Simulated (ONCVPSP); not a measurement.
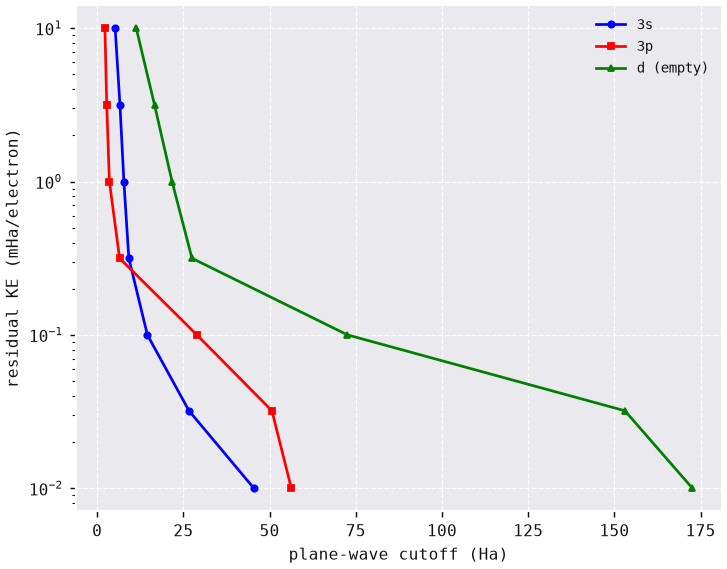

Residual kinetic energy of the pseudo-waves (the first of each channel, and further valence shells) beyond the plane-wave cutoff, as the generator prints it.

Silicon, optimised norm-conserving Vanderbilt (ONCV), made with ONCVPSP 4.0.1 (PBE, scalar-relativistic). Core [Ne], reference 3s2 3p1 (charge +1). Waves: 3s: rc 1.45 bohr, ncon 3, nbas 6, qcut 4.2 1/bohr, 2 projectors, debl 3.6 Ha; 3p: rc 1.60 bohr, ncon 4, nbas 7, qcut 4.2 1/bohr, 2 projectors, debl 3.9 Ha; d scattering state at 0.28 Ha: rc 1.25 bohr, ncon 5, nbas 9, qcut 6.9 1/bohr, 2 projectors, debl 0.4 Ha. Local part: polynomial inside 1.25 bohr (lpopt 4, dvloc0 -1 Ha). Core correction: Teter function, fcfact 5.75, rcfact 1.65.

At which cutoff does each wave reach 1 mHa per electron?

d (empty): 22 Ha; 3s: 7.8 Ha; 3p: 3.6 Ha.

Which cutoffs does the potential need for its occupied states?

7.8 Ha for 1 mHa and 29 Ha for 0.1 mHa per electron. The first is set by 3s.

Which wave is the hardest at 1 mHa per electron, and which settings govern it?

d (empty), with rc = 1.25 bohr and qcut = 6.9 1/bohr. The optimisation minimises, but can't always remove, the kinetic energy above qcut²/2 = 23.8 Ha, and a larger rc would as a rule soften the wave at some cost in transferability.

The potential isn't sound: its ghost test gives GHOST(-) flagged for d at -25.7 eV; GHOST(+) flagged for s at 142.9 eV (flags above 300 eV left out).

Time and hardware: the ONCVPSP run behind this took 2.5 s of wall time on one thread (processor not recorded).
